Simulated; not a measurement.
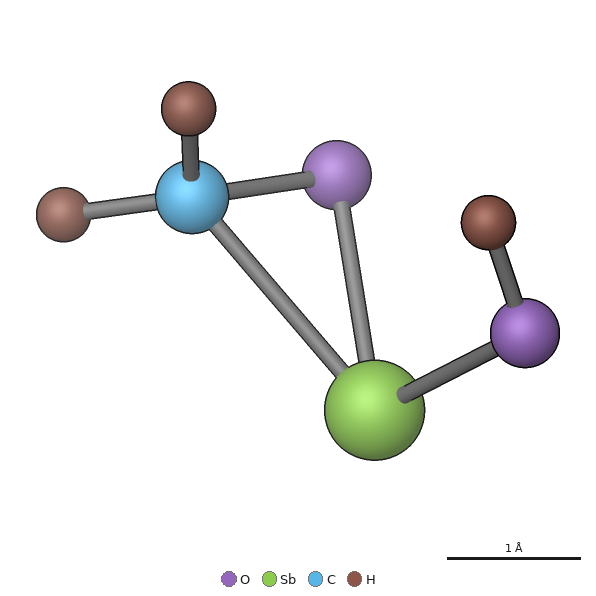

The structure as it stands in the input.

Input file:

```yaml
crystal:
  periodic: [false, false, false]
  atoms:
    - {symbol: O, position_ang: [-1.671600, 0.709333, -1.024172]}
    - {symbol: Sb, position_ang: [-0.395127, -0.765682, -1.165866]}
    - {symbol: C, position_ang: [0.918365, -0.267735, 0.418524]}
    - {symbol: O, position_ang: [-0.101933, -1.145867, 0.792742]}
    - {symbol: H, position_ang: [-1.462879, 1.335579, -0.325123]}
    - {symbol: H, position_ang: [0.845418, 0.744190, 0.823932]}
    - {symbol: H, position_ang: [1.929055, -0.677818, 0.434161]}
basis:
  gaussian: {orbitals: def2-SVP}
hamiltonian: {xc: {name: BLYP}, dispersion: d3bjatm}
md: {timestep: 1 fs, n_steps: 50, ensemble: nve, temperature: 1500, initial_velocities: maxwell_boltzmann, seed: 710}
```

Command:

```sh
dft run in.yaml --threads 2 --pin off --events-out ev --progress --plain --max-ram 4352MiB
```

Result (its end):

```
mean field -11709.86863499 eV, -430.3297351017 hartree, gradient 2.0e-5 eV, S^2 0.000000; 1 other end points of the search recorded, 0 dependent functions left out
the calculation of the forces begins
reference -11709.86890918 eV, -430.3297451781 hartree; 24, 24 occupied and 59, 59 virtual orbitals, 934 factors
md step    50: t =    50.00 fs  T =  1253.1 K  F+E_penalty+E_count = -11710.16740151 eV  E_kin = 0.809848 eV  conserved = -11709.35755322 eV  (30 SCF iters, 3 dispersion substeps)
Total energy: -11710.16767570 eV, -430.3407246454 hartree
Atom 0 at    -1.667721     0.801252    -0.996559 Å, force     0.062846     0.273257     0.137857 eV/Å
Atom 1 at    -0.413970    -0.784583    -1.203076 Å, force     0.824810     0.435444     1.039417 eV/Å
Atom 2 at     0.944769    -0.166895     0.649437 Å, force    -0.622736    -0.193226    -1.126520 eV/Å
Atom 3 at    -0.001772    -1.221320     0.882256 Å, force     1.455359     1.726426    -0.192068 eV/Å
Atom 4 at    -1.165933     1.580511    -0.648193 Å, force    -0.230445    -0.431145    -0.211346 eV/Å
Atom 5 at     0.696363     0.934252     0.882461 Å, force    -0.141879    -1.242400     0.140989 eV/Å
Atom 6 at     2.091281    -0.292606     0.582883 Å, force    -1.347955    -0.568355     0.211670 eV/Å
Dipole moment:     0.380760     0.188944    -0.355241 e Å
```

Self-consistency was reached.

The calculation behind this (7 atoms in its input) took 64 s (wall time) on 2 threads of Arm Neoverse V1. The host was shared, so the time is rough. The program was a development build.
